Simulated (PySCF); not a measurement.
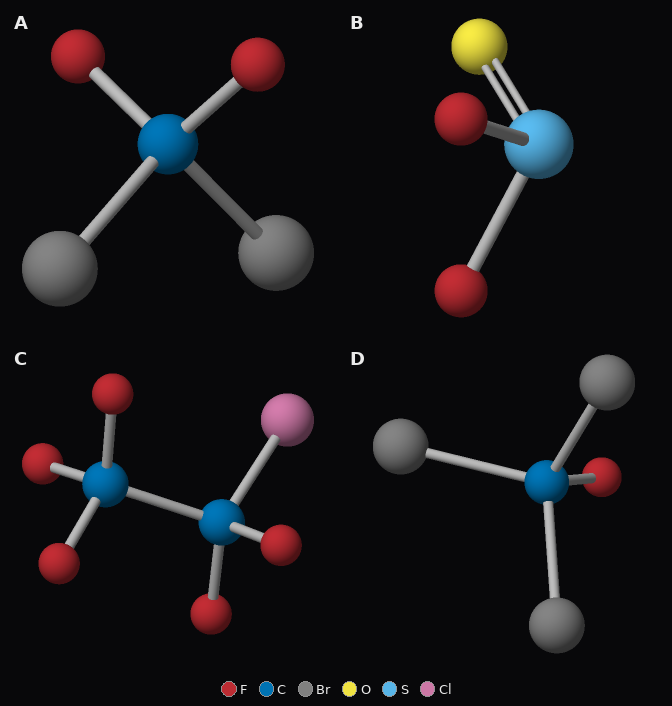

(Drawn from a calculation with PySCF.)

Which panel belongs to which SMILES?
(1) FC(F)(F)C(F)(F)Cl
(2) O=S(F)F
(3) FC(F)(Br)Br
(4) FC(Br)(Br)Br

Answer. A is (3), B is (2), C is (1), D is (4).

Timing: 4 timed runs behind this (inputs of 4 to 8 atoms) took 26 s to 2.9 min of wall time each, on one thread of Arm Neoverse V1. The hosts were shared, so the times are rough.
